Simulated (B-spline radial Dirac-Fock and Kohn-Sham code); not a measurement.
At⁺ in the configuration [Xe] 4f14 5d10 6s2 6p4, inside a Watson sphere of charge −1 and radius 3 Å that stands in for a crystal. Level of theory: the impulse approximation on Dirac–Fock orbitals (average of configuration); calculated with a B-spline radial code. Open shells are averaged over j.

Before looking at the plot, say what to expect. Its caption: Compton profiles of the subshells 2s1/2 and 6s1/2, per electron.

2s1/2: J(0) = 0.0299, half width 14 a.u., ⟨p⟩ = 34.3 a.u.; 6s1/2: J(0) = 0.793, half width 0.49 a.u., ⟨p⟩ = 1.49 a.u. Of these the tallest at pz = 0 is 6s1/2.

The result:

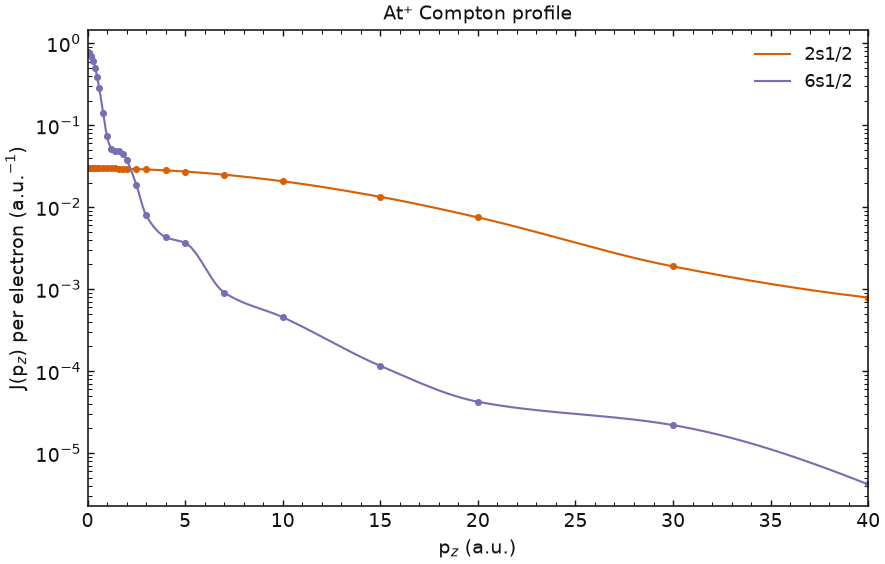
